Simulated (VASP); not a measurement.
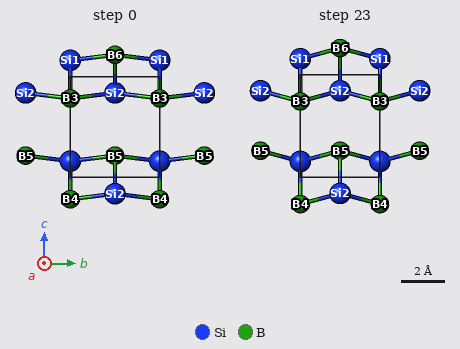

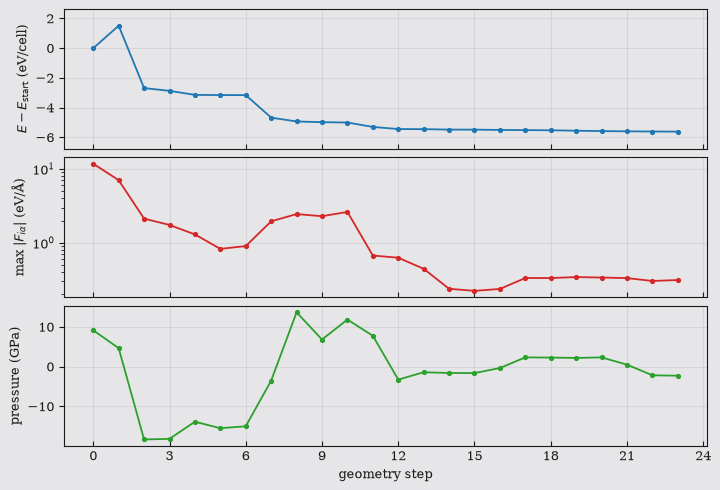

First and last geometry of a relaxation of a crystal of SiB2 (a generated structure, set up in Pmmn), with the history of the run. A ball-and-stick model of the cell of the calculation, seen along the a axis.

The run lets cell and atoms move.

Method: Kohn-Sham DFT of a periodic cell, PBE, VASP PAW PBE potentials, recommended (VASP).

Input file:
```
PREC = Normal
ENCUT = 520
EDIFF = 1E-4
ISMEAR = 0
SIGMA = 0.15
LREAL = False
LASPH = True
NELM = 60
ALGO = Fast
ISIF = 3
LWAVE = False
LCHARG = False
GGA = PE
IBRION = 2
NSW = 24
EDIFFG = -0.08
```

Run as
```bash
cat potpaw_PBE.64/Si/POTCAR potpaw_PBE.64/B/POTCAR > POTCAR
mpirun -np 1 vasp_std > vasp.out
```

> What do the curves and the structures tell?

The relaxation stopped without meeting its thresholds, so the last structure isn't shown to be converged. After 23 geometry steps the energy has fallen by 5.616 eV per cell of the calculation. Largest force component: 12 eV/Å at the start, 0.31 eV/Å at the end. The pressure goes from 9.14 to −2.27 GPa. The largest moves relative to the cell, 0.34 Å, are those of B3, B4, B5 and B6. B5 goes along [2 0 1]. By element the largest moves are B 0.34 Å, Si 0.03 Å. Cell: a 3.730 → 3.392 Å (−9.1 %), b 4.202 → 3.743 Å (−10.9 %), c 4.740 → 4.827 Å (+1.8 %). Volume −17.5 %. Near-neighbour distances that change, for instance: B3–B4 2.396 → 1.649 Å, B3–B4 (another image) 1.335 → 1.744 Å, Si1–B5 2.220 → 2.125 Å, Si1–B3 2.156 → 2.169 Å. New bonds form, among them: B3–B4 (2.40 → 1.65 Å), B5–B6 (2.40 → 1.65 Å). Among the angles between lasting bonds that change: B5–Si1–B5 142.3° → 123.5°, Si2–B4–Si2 142.3° → 123.5°, B5–Si1–B6 166.5° → 152.6°. The space group stays Pmmn (No. 59). At step 1 the optimiser overshot: the energy rose above the start, and later steps came back. The volume changes by over a tenth within one run on a fixed set of plane waves, so the end point should be relaxed again from the new cell.

```
step  E − E(0), meV/atom  largest force component, eV/Å  pressure, GPa  volume, Å³/atom
   0                0.00                        11.7511           9.14           12.383
   1              252.07                         7.0336           4.66           13.545
   2             -447.55                         2.1266         -18.32           12.845
   3             -478.31                         1.7444         -18.15           12.788
   4             -523.63                         1.2996         -13.85           12.588
   5             -525.72                         0.8283         -15.48           12.636
   6             -526.20                         0.9037         -15.00           12.620
   7             -778.75                         1.9535          -3.51           10.950
   8             -821.69                         2.4481          13.66            9.910
   9             -829.79                         2.2905           6.82           10.247
  10             -833.43                         2.6178          11.84            9.879
  11             -882.93                         0.6732           7.77           10.063
  12             -906.60                         0.6286          -3.26           10.515
  13             -908.01                         0.4454          -1.41           10.423
  14             -912.86                         0.2389          -1.59           10.398
  15             -913.43                         0.2239          -1.62           10.386
  16             -916.60                         0.2378          -0.35           10.267
  17             -918.72                         0.3341           2.34           10.047
  18             -920.62                         0.3337           2.28           10.028
  19             -925.35                         0.3442           2.20            9.970
  20             -929.57                         0.3389           2.33            9.856
  21             -932.50                         0.3334           0.50            9.983
  22             -934.23                         0.3047          -2.17           10.187
  23             -935.99                         0.3138          -2.27           10.216
```

The PBE cell relaxation behind this (6 atoms in its input) lasted 2.7 min of wall time on one MPI rank of Intel Xeon Platinum 8259CL (Skylake/Cascade Lake). The host was shared, so the time is rough.
